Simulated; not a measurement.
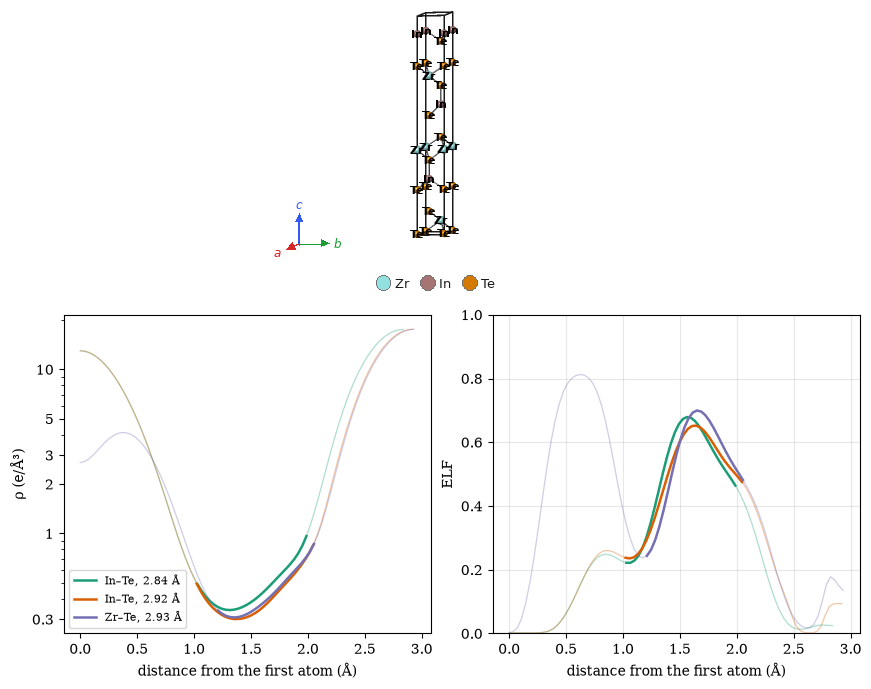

ZrInTe₃. Valence pseudo-density and ELF along straight lines between neighbouring atoms. Thin, pale parts lie inside the atomic spheres. The structure is drawn too.

Space group R3m; a generated structure, not necessarily the stable one; computed without spin polarisation.

Theory: DFT PBE, scalar-relativistic, plane waves, PAW.

In a PAW calculation such maps are meaningful between the atoms, not at the nuclei.

**Compare the contacts.**

In–Te (2.84 Å): ρ is about 0.35 e/Å³ halfway; the ELF peaks at about 0.70 in the valence shell of Te, 1.3 Å from its nucleus, and is about 0.60 at the midpoint.
In–Te (2.92 Å): ρ at the midpoint is about 0.31 e/Å³; the ELF peaks at about 0.65 in the valence shell of Te, 1.3 Å from its nucleus, and is about 0.55 at the midpoint.
Zr–Te (2.93 Å): ρ at the midpoint is about 0.32 e/Å³; the ELF peaks at about 0.70 in the valence shell of Te, 1.3 Å from its nucleus, and is about 0.55 at the midpoint.

Timing: the PBE single point behind this (5 atoms in its input) took 3.8 min on one thread of AMD EPYC 9R45 (Zen 5), with a peak memory of 1.9 GiB. The host was shared with other jobs. The program was a development build.
